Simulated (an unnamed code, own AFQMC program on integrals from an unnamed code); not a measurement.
# AlGeH (triplet): quantum Monte Carlo beside coupled cluster at angle Al2–Ge1–H3 = 72.2°, cc-pVDZ, part 2 of 2

unnamed code, Gaussian basis, and an in-house AFQMC program on its integrals; all values are calculated; cc-pVDZ, frozen cores. The steps go on from the part before.

## 13. Phaseless AFQMC, CISD trial on UHF (settings varied)

It reads the integrals that the CCSD(T) run on this determinant wrote.

Run with:

```
afqmc ham --method phaseless --trial cisd --walkers 160 --populations 1 --least-time 40 --time-step 0.02 --steps-per-block 25 --equilibration-blocks 12 --max-blocks 120 --target-error 0.00068 --factor-cut 1e-06 --start determinant --seed 4969 --release-times 0.5,1,2 --release-step 0.05 --release-every 2 --taylor-order 6
```

The program printed:

```text
orbitals 31  electrons 5 3  factors 281 of 555
reference energy -2317.78624172 Eh
CCSD correlation -0.14527481 Eh in 14 cycles, weight of the determinant in the CISD state 0.8581
energy of the start -2317.931517 Eh
 block  time / (1/Eh)  mean weight  energy / Eh
     1     0.500  1.0003  -2317.930282
     2     1.000  1.0020  -2317.932179
     3     1.500  1.0006  -2317.934188
     4     2.000  0.9957  -2317.935328
     5     2.500  0.9960  -2317.937285
     6     3.000  1.0020  -2317.936728
     7     3.500  1.0028  -2317.937316
     8     4.000  1.0001  -2317.936013
     9     4.500  1.0008  -2317.935921
    10     5.000  0.9962  -2317.936844
    11     5.500  1.0005  -2317.938662
    13     6.500  0.9967  -2317.942119
    15     7.500  0.9999  -2317.940867
    17     8.500  0.9955  -2317.939977
    19     9.500  1.0007  -2317.938173
    21    10.500  0.9933  -2317.939040
    23    11.500  1.0007  -2317.942476
    25    12.500  0.9989  -2317.941408
    27    13.500  0.9988  -2317.940783
    29    14.500  0.9980  -2317.940880
    31    15.500  0.9965  -2317.940254
    33    16.500  1.0004  -2317.938161
    35    17.500  0.9969  -2317.937509
    37    18.500  1.0013  -2317.938002
    39    19.500  1.0033  -2317.938395
    41    20.500  0.9977  -2317.940677
    43    21.500  1.0004  -2317.937692
    45    22.500  0.9992  -2317.940044
    47    23.500  0.9996  -2317.940070
    49    24.500  1.0018  -2317.935481
    51    25.500  1.0027  -2317.937271
    53    26.500  1.0010  -2317.939445
    55    27.500  1.0035  -2317.938960
    57    28.500  1.0013  -2317.938050
    59    29.500  0.9982  -2317.946471
    61    30.500  0.9983  -2317.940929
    63    31.500  0.9998  -2317.937696
    65    32.500  1.0014  -2317.938522
    67    33.500  1.0042  -2317.937028
    69    34.500  1.0027  -2317.937583
    71    35.500  1.0008  -2317.936265
    73    36.500  0.9976  -2317.935819
    75    37.500  1.0025  -2317.937373
    77    38.500  0.9980  -2317.942176
    79    39.500  1.0023  -2317.938109
    81    40.500  1.0020  -2317.939052
    83    41.500  0.9983  -2317.940697
    85    42.500  1.0019  -2317.942188
    87    43.500  0.9998  -2317.939809
    89    44.500  1.0001  -2317.938420
    91    45.500  1.0005  -2317.940732
blocks merged  error / Eh  count
     1  0.000226  80
     2  0.000281  40
     4  0.000337  20
     8  0.000430  10
released: time / (1/Eh)  energy / Eh  error  mean overlap
  0.50  -2317.939554  0.000312  0.9805
  1.00  -2317.939456  0.000246  0.9781
  2.00  -2317.939504  0.000282  0.9663
energy -2317.939187 +/- 0.000337 Eh
```

Energy -63074.3385 ± 0.0092 eV. Caveats: constraint bias not in the error. The error still grows with block length (0.0077 to 0.0117 eV), so the bar may be too small.

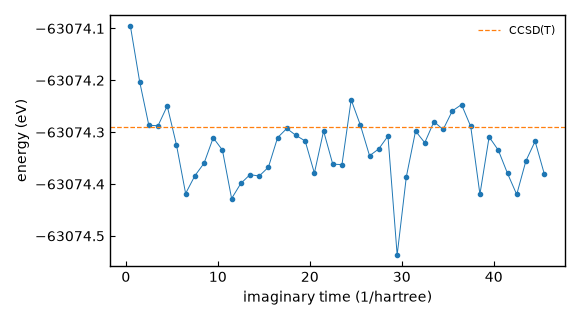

Block energies along the walk.

## 14. Phaseless AFQMC, CISD trial on UHF (settings varied)

It reads the integrals that the CCSD(T) run on this determinant wrote.

Run with:

```
afqmc ham --method phaseless --trial cisd --walkers 20 --populations 1 --least-time 40 --time-step 0.02 --steps-per-block 25 --equilibration-blocks 20 --max-blocks 40 --target-error 0.00068 --factor-cut 1e-05 --start determinant --seed 5293 --taylor-order 6
```

The program printed:

```text
orbitals 31  electrons 5 3  factors 236 of 555
reference energy -2317.78624172 Eh
CCSD correlation -0.14527475 Eh in 14 cycles, weight of the determinant in the CISD state 0.8581
energy of the start -2317.931516 Eh
 block  time / (1/Eh)  mean weight  energy / Eh
     1     0.500  0.9914  -2317.929862
     2     1.000  1.0099  -2317.932064
     3     1.500  1.0082  -2317.931926
     4     2.000  0.9931  -2317.934783
     5     2.500  1.0014  -2317.939049
     6     3.000  0.9933  -2317.937961
     7     3.500  0.9917  -2317.936046
     8     4.000  0.9997  -2317.933968
     9     4.500  1.0016  -2317.938187
    10     5.000  0.9984  -2317.931526
    11     5.500  1.0020  -2317.938692
    12     6.000  0.9978  -2317.935257
    13     6.500  1.0008  -2317.932577
    14     7.000  0.9926  -2317.936314
    15     7.500  0.9932  -2317.934048
    16     8.000  1.0011  -2317.938059
    17     8.500  1.0033  -2317.935129
    18     9.000  1.0062  -2317.939604
    19     9.500  0.9943  -2317.934925
    20    10.000  0.9892  -2317.932377
    21    10.500  1.0022  -2317.935764
    22    11.000  0.9934  -2317.937961
    23    11.500  1.0119  -2317.935683
    24    12.000  1.0046  -2317.938392
    25    12.500  0.9940  -2317.930036
    26    13.000  0.9973  -2317.935362
    27    13.500  1.0069  -2317.945044
    28    14.000  0.9954  -2317.935254
    29    14.500  0.9968  -2317.936888
    30    15.000  0.9993  -2317.945760
    31    15.500  0.9932  -2317.956197
    32    16.000  0.9922  -2317.949322
    33    16.500  1.0013  -2317.938170
    34    17.000  1.0013  -2317.937242
    35    17.500  0.9940  -2317.938790
    36    18.000  0.9987  -2317.943605
    37    18.500  0.9943  -2317.944737
    38    19.000  0.9941  -2317.941865
    39    19.500  0.9935  -2317.935413
    40    20.000  1.0003  -2317.943832
    41    20.500  1.0030  -2317.940689
    42    21.000  0.9981  -2317.938771
    43    21.500  0.9990  -2317.939893
    44    22.000  0.9983  -2317.939915
    45    22.500  1.0002  -2317.938290
    46    23.000  1.0083  -2317.944516
    47    23.500  1.0086  -2317.935425
    48    24.000  1.0142  -2317.937070
    49    24.500  0.9997  -2317.936492
    50    25.000  0.9961  -2317.931750
    51    25.500  1.0060  -2317.931829
    52    26.000  1.0036  -2317.931864
    53    26.500  0.9949  -2317.935538
    54    27.000  1.0081  -2317.935359
    55    27.500  0.9942  -2317.936103
    56    28.000  0.9960  -2317.945427
    57    28.500  1.0149  -2317.947121
    58    29.000  0.9965  -2317.946330
    59    29.500  1.0078  -2317.933224
    60    30.000  0.9968  -2317.936202
blocks merged  error / Eh  count
     1  0.000865  40
     2  0.001090  20
     4  0.001162  10
energy -2317.939174 +/- 0.001090 Eh
```

Energy -63074.3382 ± 0.0297 eV. The run doesn't count as converged. Caveats: constraint bias not in the error; error not settled; error above the target.

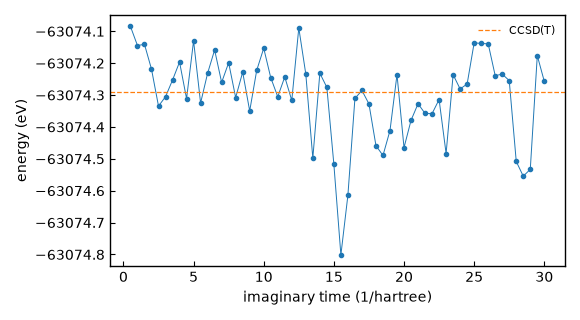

Block energies along the walk.

## 15. AFQMC on the ladder

On the UHF determinant, counted from CCSDT(Q) (a yardstick, not exact):

```
                                                             level  energy (eV)  from CCSDT(Q) (kcal/mol)  statistical error (kcal/mol)
                                                                HF  -63070.1767                    +96.06                                       
                                                               MP2  -63073.2451                    +25.30                                       
                                                              CCSD  -63074.1298                     +4.90                                       
                                                           CCSD(T)  -63074.2908                     +1.19                                       
                                                          CCSDT(Q)  -63074.3423                      0.00                                       
               Phaseless AFQMC, CISD trial, step 0.005, 60 walkers  -63074.3171                     +0.58                          0.21
Phaseless AFQMC, single-determinant trial, step 0.005, 120 walkers  -63074.0931                     +5.75                          0.61
          Free-projection AFQMC, CISD trial, step 0.03, 60 walkers  -63074.3359                     +0.15                          0.27
               Phaseless AFQMC, CISD trial, step 0.02, 160 walkers  -63074.3385                     +0.09                          0.21
```

The functionals' totals stand on their own zeros and serve differences with other points: PBE -63116.541 eV; r2SCAN -63127.627 eV; PBE0 -63118.537 eV; B3LYP -63130.607 eV; wB97M-V -63125.123 eV; B2PLYP -63114.040 eV.

## 16. Results

This closing draws on all 2 parts.

| quantity | value |
| --- | --- |
| CCSD(T) on UHF from CCSDT(Q) | +1.19 kcal/mol |
| Phaseless AFQMC, CISD trial on UHF from CCSDT(Q) | +0.58 ± 0.21 kcal/mol |
| Phaseless AFQMC, single-determinant trial on UHF from CCSDT(Q) | +5.75 ± 0.61 kcal/mol |
| Free-projection AFQMC, CISD trial on UHF from CCSDT(Q) | +0.15 ± 0.27 kcal/mol |

On UHF the phaseless walk with the CISD trial lies +0.58 kcal/mol from CCSDT(Q), within three error bars. A single-determinant trial moves the result by +5.17 kcal/mol. Free projection has no constraint; at the last time it gives +0.15 ± 0.27 kcal/mol, and from a start that isn't spin pure other spins can mix in. Error bars are statistical and leave out the constraint, the time step and what remains of the start.
